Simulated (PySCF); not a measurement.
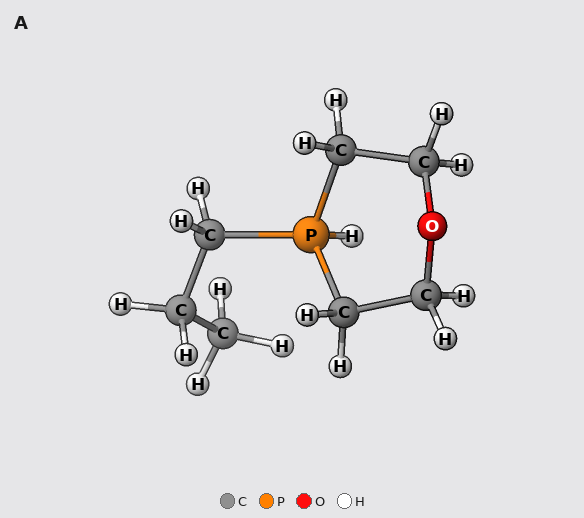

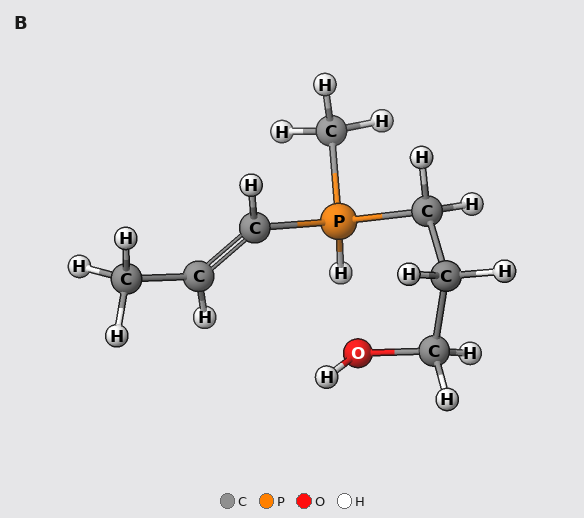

2 stationary structures of one formula. State: charge +1, singlet. Geometries: GFN2-xTB. Electronic energies: PBE0/pcSseg-1 (PySCF 2.14.0), without zero-point energy. No frequency run is at hand to confirm each as a minimum. Each is one conformer, not always the lowest.

### How are they related?

They are constitutional isomers of C7H16OP(+): A `CCC[PH+]1CCOCC1`, B `C/C=C/[P@@H+](C)CCCO`.

### Which is lowest in energy, and by how much?

A is lowest; B lies 30.0 kJ/mol above it.

The geometry is semi-empirical. Around P such bond lengths and angles can be off by a tenth of an ångström or more and by several degrees, and values that hang on the shape move with them.

Cost: of two timed runs behind this (PBE0/pcSseg-1 NMR shielding; inputs of 25 atoms), the shorter took 2.3 min of wall time and the longer 3.2 min, on one thread (processor not recorded).
